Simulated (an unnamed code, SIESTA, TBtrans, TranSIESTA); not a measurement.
# Green-function transport: In chain with one bond drawn out by 0.5 Å, part 2 of 4

Which level of theory is enough for the transmission of In chain with one bond drawn out by 0.5 Å? The current runs along the third cell vector; the first and last atoms are layers of the leads.

SIESTA 5.4.2, TranSIESTA 5.4.2, TBtrans 5.4.2 and the unnamed code; PBE, numerical atomic orbitals (DZP), PseudoDojo norm-conserving files converted to PSML; other levels are named step by step (the session's first sound run).

So far. Step 2 (One principal layer of the lead): SIESTA lists orbital radii in bohr. The longest on the lead's atoms, 8.35 bohr, is 4.42 Å, so two such orbitals overlap up to 8.83 Å; the nearest atoms of layers two apart are 11.80 Å apart. The projectors of the pseudopotentials let the Hamiltonian reach a little farther than the overlap. Step 3 (Self-consistent junction, 0 V, case PBE, DZP): The open region is not held to a fixed charge; it ends 0.003 electron over neutrality, which is small.

## 4. T(E) at 0 V, case PBE, DZP

This step: PBE, numerical atomic orbitals (DZP), PseudoDojo norm-conserving files converted to PSML; open system by non-equilibrium Green functions (TBtrans 5.4.2).

With the Hamiltonian fixed, the transmission follows on an energy grid along the real axis; no further self-consistency is needed.

The input, TBT.fdf:

```
TS.Voltage 0 eV
%block TBT.k
  1 0 0 0.0
  0 1 0 0.0
  0 0 1 0.0
%endblock TBT.k
%block TBT.Contour.line
  from -2.0125 eV to 2.0125 eV
  delta 0.025 eV
  method mid-rule
%endblock TBT.Contour.line
TBT.T.Bulk true
TBT.DOS.Gf true
TBT.T.Eig 3
TBT.Elecs.Eta 0.0001 eV
TBT.DOS.A true
TBT.Current.Orb true
%include DEV.fdf
```

On the command line:

```bash
> OMP_NUM_THREADS=1 mpirun -n 2 tbtrans TBT.fdf > dzp.tbt0.out
```

Numbers of over 12 decimals in the logs are rounded to 6 here.

The program printed:

```text
[set-up: chosen lines alone; mixer, timer, moment and ruler lines and repeats of a warning are left out throughout]
                           *  WELCOME TO TBtrans  *
reinit: Reading from file TBT.fdf
reinit: System Label: DEV
tbt: Number of transport k-points = 1
tbt: Electronic temperature (reference)             =  300.0000 K
tbt: No applied bias
tbt:           >> Electrodes <<
tbt: >> Left
tbt:   Chemical shift                               =    0.000000 eV
tbt:   Electronic temperature                       =  300.000000 K
tbt:   Electrode self-energy imaginary Eta          =  0.1000E-03 eV
tbt: >> Right
tbt:   Chemical shift                               =    0.000000 eV
tbt:   Electronic temperature                       =  300.000000 K
tbt:   Electrode self-energy imaginary Eta          =  0.1000E-03 eV
ts:              >> TBtrans contour <<
 Left principal cell is perfect!
 Right principal cell is perfect!
Region (4): [A]-device
  [ 4 -- 7 ]
  [ 1 -- 3 ]
  [ 4 -- 5 ]
  [ 8 -- 10 ]
  [ 6 -- 7 ]
Region (3): [TRI] device region
tbt: Estimated file size of DEV.TBT.nc: 2.743 MB
[...]
Currents (ensure entire Fermi function window):
Left -> Right, V [V] / I [A]:  0.00000     V /  0.00000     A
Left -> Right, V [V] / P [W]:  0.00000     V /  0.00000     W
```

This step gave:

- transmission at the Fermi level: 2.635
- open channels of the lead: 2.998
- conductance: 2.625 G₀
- thermopower: -1.001 μV/K

One spin; set to 0 where a lead has no channel. Table of transmission by energy, zero at the Fermi level:

| energy (eV) | transmission |
| --- | --- |
| -2.0000 | 0.454 |
| -1.7500 | 0 |
| -1.5000 | 0 |
| -1.2500 | 0.912 |
| -1.0000 | 0.934 |
| -0.7500 | 0.930 |
| -0.5000 | 0.929 |
| -0.2500 | 0.928 |
| 0.0000 | 2.64 |
| 0.2500 | 2.57 |
| 0.5000 | 2.52 |
| 0.7500 | 2.50 |
| 1.0000 | 2.49 |
| 1.2500 | 2.49 |
| 1.5000 | 2.50 |
| 1.7500 | 2.50 |
| 2.0000 | 2.48 |

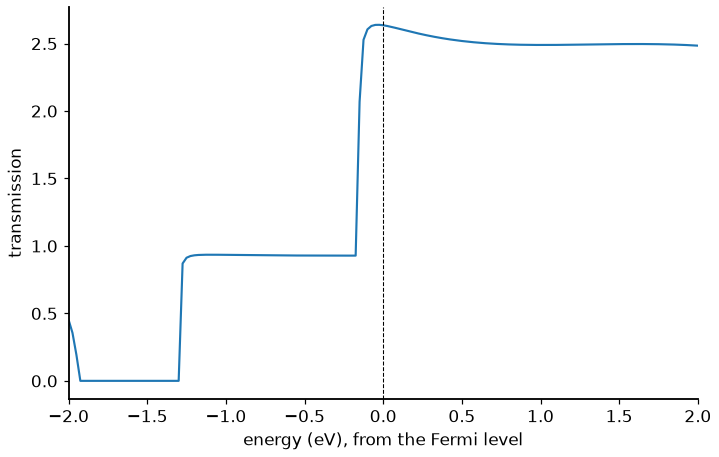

Transmission against energy.

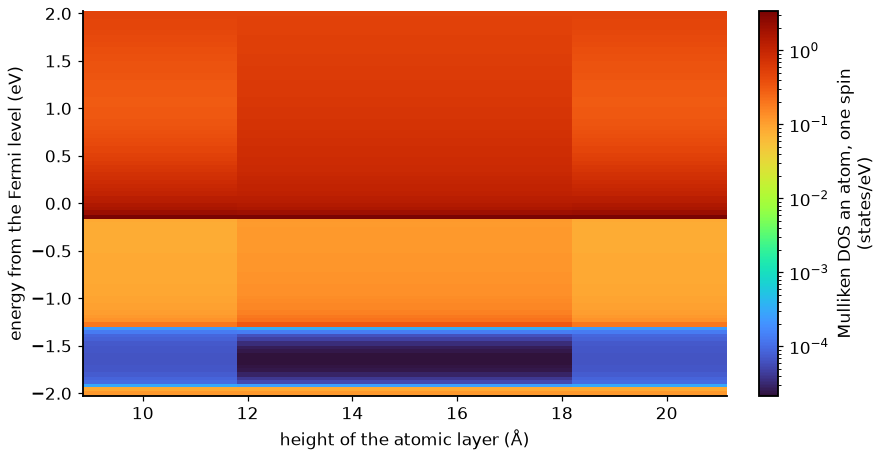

Mulliken DOS an atom, one spin over height of the atomic layer and energy from the Fermi level.

One spin. Open channels of the lead against energy, zero at the Fermi level:

| energy (eV) | open channels of the lead |
| --- | --- |
| -2.000 | 1.000 |
| -1.500 | 7.9e-8 |
| -1.000 | 1.000 |
| -0.500 | 1.000 |
| 0.000 | 3.00 |
| 0.500 | 3.00 |
| 1.000 | 3.00 |
| 1.500 | 3.00 |
| 2.000 | 3.00 |

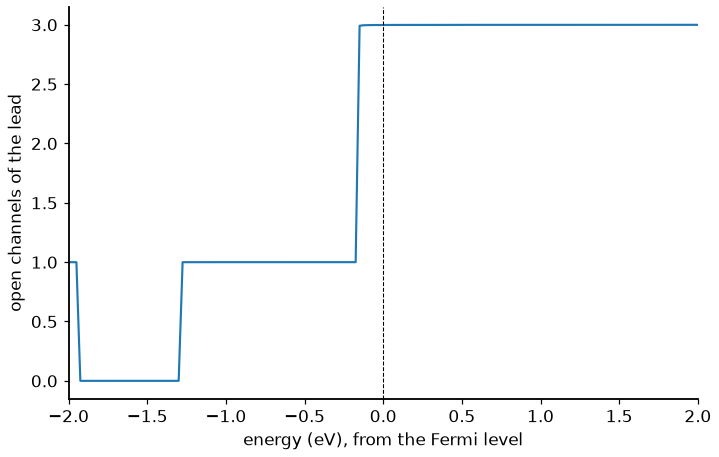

Open channels of the lead against energy.

The density of states, device has structure finer than the step of the table below, so its rows give means over 0.25 eV, whole bins alone (the curve runs from -2 to 2 eV). Peaks (eV: height): -0.150: 14.1.

One spin; device region. The density of states, device by energy, zero at the Fermi level; means over each step:

| energy (eV) | density of states, device (states/eV) |
| --- | --- |
| -1.50 | 2.2e-4 |
| -1.25 | 0.450 |
| -1.00 | 0.471 |
| -0.75 | 0.423 |
| -0.50 | 0.403 |
| -0.25 | 2.24 |
| 0.00 | 5.98 |
| 0.25 | 3.63 |
| 0.50 | 2.72 |
| 0.75 | 2.22 |
| 1.00 | 1.97 |
| 1.25 | 1.87 |
| 1.50 | 1.87 |
| 1.75 | 1.91 |

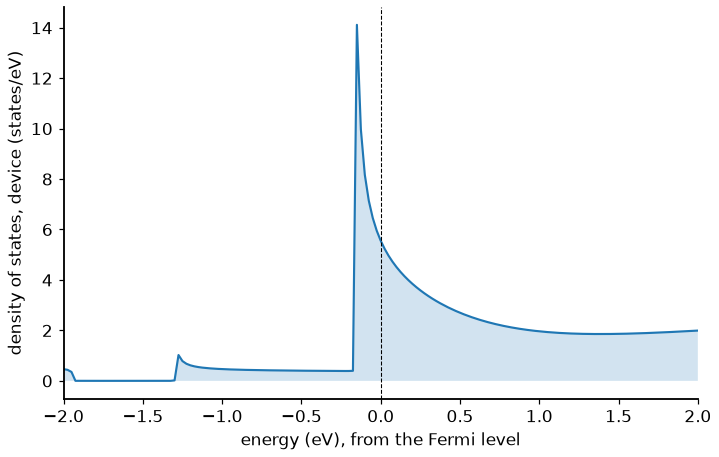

Density of states, device against energy.

The eigenchannel transmission by energy, zero at the Fermi level:

| energy (eV) | channel 1 | channel 2 | channel 3 |
| --- | --- | --- | --- |
| -2.000 | 0.454 | 1.3e-10 | 3.2e-11 |
| -1.800 | 3.6e-8 | 1.2e-10 | 3.2e-11 |
| -1.600 | 1.9e-8 | 1.3e-10 | 3.2e-11 |
| -1.400 | 9.7e-8 | 1.3e-10 | 3.1e-11 |
| -1.200 | 0.930 | 1.2e-10 | 3.0e-11 |
| -1.000 | 0.934 | 1.2e-10 | 2.9e-11 |
| -0.800 | 0.931 | 1.2e-10 | 2.7e-11 |
| -0.600 | 0.929 | 1.2e-10 | 2.2e-11 |
| -0.400 | 0.928 | 1.2e-10 | 3.9e-11 |
| -0.200 | 0.928 | 5.2e-8 | 5.2e-8 |
| 0.000 | 0.928 | 0.854 | 0.854 |
| 0.200 | 0.929 | 0.826 | 0.826 |
| 0.400 | 0.929 | 0.803 | 0.803 |
| 0.600 | 0.929 | 0.789 | 0.789 |
| 0.800 | 0.930 | 0.782 | 0.782 |
| 1.000 | 0.930 | 0.780 | 0.780 |
| 1.200 | 0.930 | 0.780 | 0.780 |
| 1.400 | 0.931 | 0.782 | 0.782 |
| 1.600 | 0.931 | 0.783 | 0.783 |
| 1.800 | 0.931 | 0.782 | 0.782 |
| 2.000 | 0.931 | 0.777 | 0.777 |

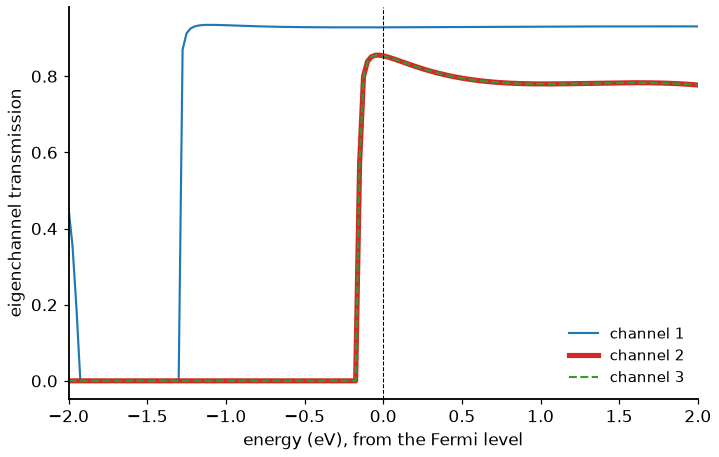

Eigenchannel transmission, plotted against energy.

The conductance is 2.63 G0. The largest eigenchannels at the Fermi level pass 0.93, 0.85 and 0.85. By hand: With G0 = 2e²/h = 77.48 µS, G = 2.63 × 77.48 µS = 203 µS, a resistance of 4.92 kΩ. The shot noise follows from the channels: F = ΣT(1 − T)/ΣT = 0.317 / 2.64 = 0.12.

## 5. The same cell by plane waves

This step: PBE, plane waves with PAW; transmission by layers (unnamed code).

Plane waves have no basis tied to the atoms, so this run checks the orbital bases from outside. It uses PAW potentials and a periodic cell whose end atoms stand for the leads. Level: PBE, plane waves with PAW; transmission by layers.

The input, input.yaml:

```yaml
crystal:
  lattice:
    - [9.0, 0.0, 0.0]
    - [0.0, 9.0, 0.0]
    - [0.0, 0.0, 30.0]
  atoms:
    - { symbol: In, position: [0.5, 0.5, 0.0491666667] }
    - { symbol: In, position: [0.5, 0.5, 0.1475] }
    - { symbol: In, position: [0.5, 0.5, 0.2458333333] }
    - { symbol: In, position: [0.5, 0.5, 0.3441666667] }
    - { symbol: In, position: [0.5, 0.5, 0.4425] }
    - { symbol: In, position: [0.5, 0.5, 0.5575] }
    - { symbol: In, position: [0.5, 0.5, 0.6558333333] }
    - { symbol: In, position: [0.5, 0.5, 0.7541666667] }
    - { symbol: In, position: [0.5, 0.5, 0.8525] }
    - { symbol: In, position: [0.5, 0.5, 0.9508333333] }
kpoints:
  mp_grid: { grid: [1, 1, 3] }
hamiltonian:
  xc: pbe
scf:
  occupations: { method: fermi_dirac, width: 0.05 }
output:
  transmission:
    leads: [[0, 1]]
    e_range: [-2.0, 2.0]
    de: 0.05
    kmesh: [1, 1]
    reduced_basis: true
  write_potential: true
  write_density: true
  volumetric_format: npy
```

On the command line:

```bash
> dft run input.yaml --threads 2 --pin off --max-ram 4096MiB --backend cpu --events-out ev --progress --plain --runs-dir out
```

The program printed:

```text
Engine: dft, aarch64-unknown-linux-gnu
Pseudopotentials: kind: paw
Pseudopotential: In, paw, valence charge 13, recommended cutoff 420 eV (normal), In.paw
Functional definition: PBE
  parameter kappa = 0.804
  parameter beta = 0.066725
  exchange = pbe_x(kappa = kappa, mu = beta*pi^2/3)
  correlation = pbe_c(beta = beta)
Crystal: 10 atoms, lattice volume = 2430.000 Å³
Basis set: ecut = 420 eV, 47513 PW (Γ)
Bands: 78, of which v1, the nominal top of the filled ones, is band 65 counted from 1 (64 counted from 0)
Symmetry: 16 space group operations
Space group: P4/mmm (ITA 123), of the structure as read, at distance tolerance 1.3e-4 Å
k-points: 2 of 3
Non-local potential: In, projectors of the file, l = 0: 2, l = 1: 2, l = 2: 2, l = 3: 2
PAW form: soft (Blöchl's): semilocal exchange-correlation on the pseudo side does not see the compensation charge
PAW one-centre angular grid: In, 590 points (default); XC on 64 Gauss nodes
Initial density: superposition of atomic densities (neutral atoms: chi_scale 0, normalization atom), corrected by the library's trained network
Initial wavefunctions: pseudopotential atomic-orbital guess
Functional: x = pbe(κ = 0.804, μ = 0.219515), c = pbe(β = 0.066725)
SCF iter   1: F=—  HF=-55966.380657 eV  |F-HF|=—  |Δ(HF+E_count)|=         —  Δρ=9.35e-4  dr2=4.54e-1  ethr=1.77e-3  ⟨swp⟩=6.0  Hψ=570  notcnv=0
preconditioner: auto → LDOS  [metal: Δε(μ)=0.067 eV  Ē_g=13.177 eV  σ=0.050 eV  W_gap=0.31  n_scr=202 (ndim 8)  ℏωp=8.6 eV  f_vac=0.709  D(μ)=26.15/eV (n_scr^D=92)  β→1.0]
SCF iter   2: F=—  HF=-55966.362414 eV  |F-HF|=—  |Δ(HF+E_count)|=   1.82e-2  Δρ=4.98e-4  dr2=4.98e-2  ethr=3.49e-4  ⟨swp⟩=2.5  Hψ=202  notcnv=0
SCF iter   3: F=—  HF=-55966.362559 eV  |F-HF|=—  |Δ(HF+E_count)|=   1.45e-4  Δρ=2.72e-4  dr2=1.22e-2  ethr=3.83e-5  ⟨swp⟩=2.0  Hψ=287  notcnv=0
SCF iter   4: F=—  HF=-55966.361820 eV  |F-HF|=—  |Δ(HF+E_count)|=   7.39e-4  Δρ=1.08e-4  dr2=2.26e-3  ethr=9.37e-6  ⟨swp⟩=2.0  Hψ=287  notcnv=0
SCF iter   5: F=—  HF=-55966.361678 eV  |F-HF|=—  |Δ(HF+E_count)|=   1.42e-4  Δρ=4.57e-5  dr2=2.63e-4  ethr=1.74e-6  ⟨swp⟩=1.0  Hψ=156  notcnv=0
SCF iter   6: F=—  HF=-55966.361656 eV  |F-HF|=—  |Δ(HF+E_count)|=   2.16e-5  Δρ=1.20e-5  dr2=2.40e-5  ethr=2.02e-7  ⟨swp⟩=2.0  Hψ=189  notcnv=0
SCF iter   7: F=—  HF=-55966.361915 eV  |F-HF|=—  |Δ(HF+E_count)|=   2.59e-4  Δρ=9.77e-6  dr2=5.37e-6  ethr=1.84e-8  ⟨swp⟩=3.0  Hψ=310  notcnv=0
SCF iter   8: F=—  HF=-55966.361914 eV  |F-HF|=—  |Δ(HF+E_count)|=   9.96e-7  Δρ=2.98e-6  dr2=1.24e-6  ethr=4.13e-9  ⟨swp⟩=2.0  Hψ=285  notcnv=0
SCF iter   9: F=—  HF=-55966.361914 eV  |F-HF|=—  |Δ(HF+E_count)|=   2.63e-8  Δρ=1.08e-6  dr2=1.25e-7  ethr=9.53e-10  ⟨swp⟩=2.0  Hψ=174  notcnv=0
SCF iter  10: F=-55966.361914 eV  HF=-55966.361914 eV  |F-HF|=1.10e-8  |Δ(HF+E_count)|=  7.35e-10  Δρ=5.72e-7  dr2=2.12e-8  ethr=7.69e-11  ⟨swp⟩=6.0  Hψ=353  notcnv=0
SCF 1 converged in 10 iterations: F = -55966.361914 eV  dr2 = 2.12e-8
  greatest PAW one-centre occupation: 0.983 electrons in one spin orbital (limit 2), on the In atom at site 5 (counted from 0), in its partial waves of l = 2
transmission: 38 of 228 steps passed
transmission: 76 of 228 steps passed
[...]
transmission: 228 of 228 steps passed
WARN: The output density's exchange-correlation potential varies sharply where the density is thin. Do not read a vacuum level from v_tot or v_xc, or from such a field of the output density. On a cell that repeats whose density bears no net charge and no dipole along the vacuum's axis use v_es (v_loc + v_h of the components); under efield.dipole_correction with no amplitude use v_es + v_field, which holds any externa [...]
SCF converged after 10 iterations
Free energy (F): -55966.361914 eV
Harris-Foulkes:  -55966.361914 eV  (|F-HF|=1.10e-8)
Internal energy: -55966.137769 eV  (E = F + TS)
E sigma→0 (E₀):  -55966.249842 eV
Entropy (-TS):   -0.224146 eV (-22.415 meV/atom)
Fermi energy:    -1.915754 eV
--- Per-component energies (eV) ---
  E_band       = -1833.545262
  E_kinetic    = 2394.209050
  E_local      = -27529.238035  (includes V_loc(G=0)·N_el)
  E_nonlocal   = 3654.878213
  E_hartree    = 11795.620510
  E_xc         = -2146.906800
  E_vxc        = -979.289989  (∫ρ·V_xc dr)
  E_paw        = -41505.856007  (= ΣΔE_a)
  E_vpaw       = -2965.352907  (= ΣTr[D̂ρ^β])
  E_aug_tail   = 0.000257  (compensation charges beyond the density's cutoff)
  E_ewald      = -2628.844957
  E_smearing   = -0.224146  (= −TS)
  E_closure    = -0.000000  (closes the sum)
  Σ components = -55966.361914   (vs F -55966.361914, Δ=0.00e0)
--- Band table (eV) ---
  k-point 0: bands = [... 61 lower, -2.0615, -2.0615, -1.8932, -1.8932, -1.8560, -1.8560, -1.5183, -1.3818, ... 9 higher]
  k-point 1: bands = [... 61 lower, -2.1275, -2.0426, -2.0426, -1.9754, -1.9754, -1.7379, -1.7379, -1.5413, ... 9 higher]
--- Transmission ---
  basis      : 717 plane waves across, 38 finite elements along
  points     : 1, standing for a mesh of 1 x 1
  energies   : 81 from -2.000000 to 2.000000 eV about the Fermi level, 0.050000 eV apart; the leads are filled to 0.000000 eV, and channels, transmission and decay are at 0.000000 eV
  crystal 0  : In1, at the sites [0, 1], period 2.9500 Å, over 29.50 Å; its Hamiltonian steps by up to 15.7 meV
    offset         : up to 0.0000 Å between an atom of the period and one for which it stands
    channels       : 3.000000e0 a spin
    conductance    : none, the energies end too early or step too widely for 300 K: set another output.transmission.e_range or a lower de, or, where they end at an eighth of basis.ecutwfc, a higher one
  junction   : crystal 0 to crystal 0, 0.00 to 27.05 Å
    transmission   : 2.755614e0 a spin
    error estimate : 6.361696e-4 a spin from the reduction of the transverse basis, at the most 1.359972e-3 at -0.150000 eV
    conductance    : none, the energies end too early or step too widely for 300 K: set another output.transmission.e_range or a lower de, or, where they end at an eighth of basis.ecutwfc, a higher one
```

Run time: 96 s. Hardware: 2 threads; peak memory 2.4 GiB; 2.5 min of CPU time.

Reading the cycles: dr2 is the Hartree energy of the density residual (eV), the measure of convergence; HF is the Harris–Foulkes estimate of the energy, which meets the free energy F at convergence.

Numbers from this step:

```
free energy                     : -55966.3619 eV
transmission at the Fermi level : 2.756
```

One spin. The transmission by energy, zero at the Fermi level:

| energy (eV) | transmission |
| --- | --- |
| -2.000 | 0.277 |
| -1.800 | 0 |
| -1.600 | 0 |
| -1.400 | 0 |
| -1.200 | 0.787 |
| -1.000 | 0.923 |
| -0.800 | 0.928 |
| -0.600 | 0.928 |
| -0.400 | 0.928 |
| -0.200 | 0.928 |
| 0.000 | 2.76 |
| 0.200 | 2.55 |
| 0.400 | 2.44 |
| 0.600 | 2.45 |
| 0.800 | 2.49 |
| 1.000 | 2.52 |
| 1.200 | 2.55 |
| 1.400 | 2.57 |
| 1.600 | 2.57 |
| 1.800 | 2.56 |
| 2.000 | 2.54 |

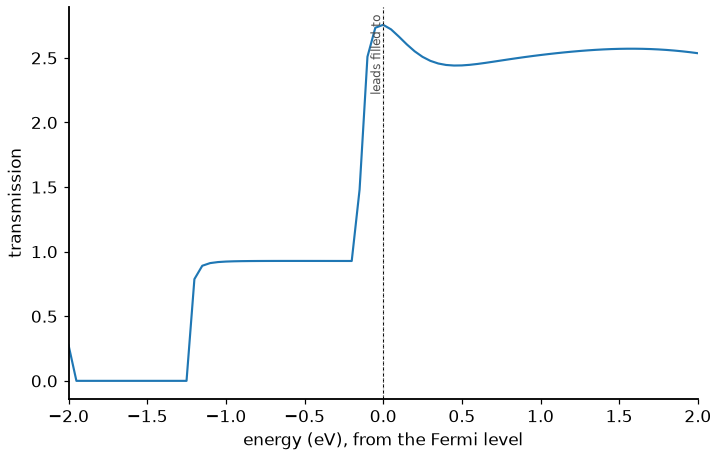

Transmission against energy.

One spin. Table of open channels of the lead by energy, zero at the Fermi level:

| energy (eV) | open channels of the lead |
| --- | --- |
| -2.000 | 1 |
| -1.500 | 0 |
| -1.000 | 1 |
| -0.500 | 1 |
| 0.000 | 3 |
| 0.500 | 3 |
| 1.000 | 3 |
| 1.500 | 3 |
| 2.000 | 3 |

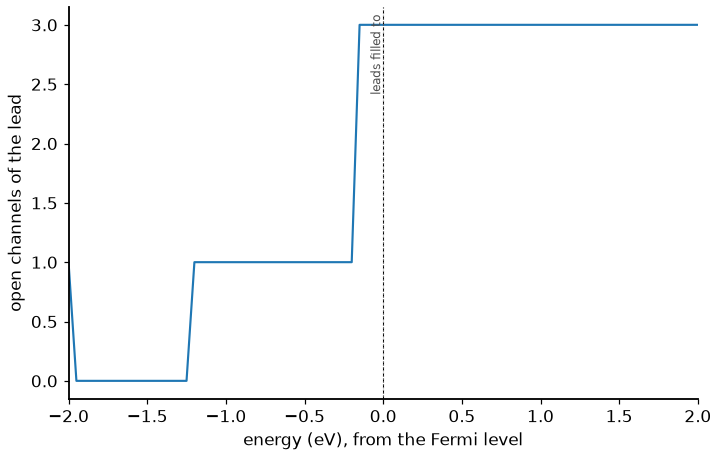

Open channels of the lead against energy.

The transmission at the Fermi level is 2.76.

The transmission at the Fermi level comes to 2.76.

(Continued in part 3 of 4.)

[Logs are printed without paths, hosts, clocks, repeated set-up lines and the standing remarks that a program may print on its own settings, such as how far it seeks lower states.]

[Hosts, paths, dates, database ids (printed as entryN), source tags and the programs' standing remarks are cut or masked in the printed files.]

[The hand estimate by Mott's formula is printed only where it lies within 25 % of the full integral.]
